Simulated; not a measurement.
# Ligand exchange: AsH(CH3)2 + Si2N2H8 → As(CH3)2(SiH3) + SiN2H6

Species: AsH(CH3)2 (dimethylarsine), singlet; Si2N2H8 `NN([SiH3])[SiH3]`, singlet; As(CH3)2(SiH3), singlet; SiN2H6 `NN[SiH3]`, singlet. The partners trade H for SiH3: As–H and N–SiH3 bonds give way to As–SiH3 and N–H.

Shapes, held fixed at every level: PBE0-D4/def2-TZVP. Flexible molecules stand in one conformer, not always the lowest. Programs: an electronic-structure code. The zero-point and thermal change to 298 K, harmonic and unscaled (PBE0-D4/def2-TZVP), is +6.7 kJ/mol.

| level | kind | ΔH(298 K) (kJ/mol) | less CCSD(T)/def2-TZVPP | core time (sum over the molecules) |
| --- | --- | --- | --- | --- |
| HF/def2-SVP | Hartree–Fock | +45.1 | +7.7 | – |
| SPW92/def2-TZVPP | LDA | +22.4 | -15.0 | 15 s |
| BHLYP-D4/def2-TZVPP | global hybrid | +37.0 | -0.4 | 36 s |
| r2SCAN0-D4/def2-TZVPP | global hybrid | +29.6 | -7.8 | 52 s |
| wB97M-V/def2-TZVPP | range-separated hybrid | +34.6 | -2.8 | 2 min |
| wB97X-V/def2-TZVPP | range-separated hybrid | +33.7 | -3.7 | 81 s |
| CCSD/def2-TZVPP | coupled cluster or CI | +38.6 | +1.2 | – |
| CCSD(T)/def2-TZVPP | coupled cluster or CI | +37.4 | 0.0 | 24 min |

The highest level, CCSD(T)/def2-TZVPP, gives ΔH(298 K) = +37.4 kJ/mol; the levels span +22.4 to +45.1. The column of differences is taken from that level and isn't an error. No measured value is set beside it here. Relativity is left out for As. Outer-core shells of As are correlated, in sets that cover them unevenly. Core time is wall time times threads, on shared x86 and Arm servers, and rough.

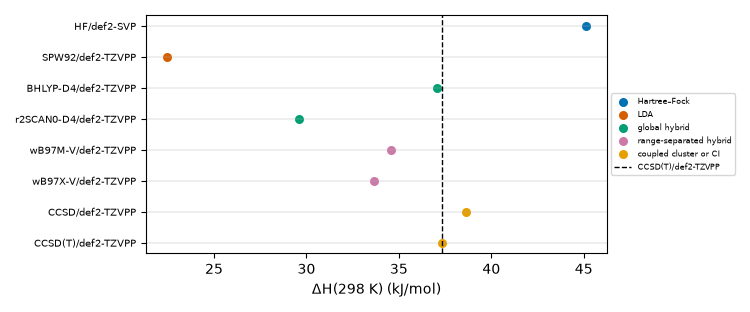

The values of the table, level by level.

Cost: 32 timed runs behind this (inputs of 9 to 13 atoms) took 0.75 s to 3.5 min of wall time each (median 6 s), on 2 to 4 threads of Intel Xeon Platinum 8581C (where recorded). Of these: BHLYP-D4/def2-TZVPP single point (4 runs), 1.4 to 4.5 s each; PBE0-D4/def2-TZVP vibrational analysis (4 runs), 46 s to 3.1 min each. The times give a sense of scale, and aren't a controlled comparison. Some hosts were shared with other jobs. The program was a development build.
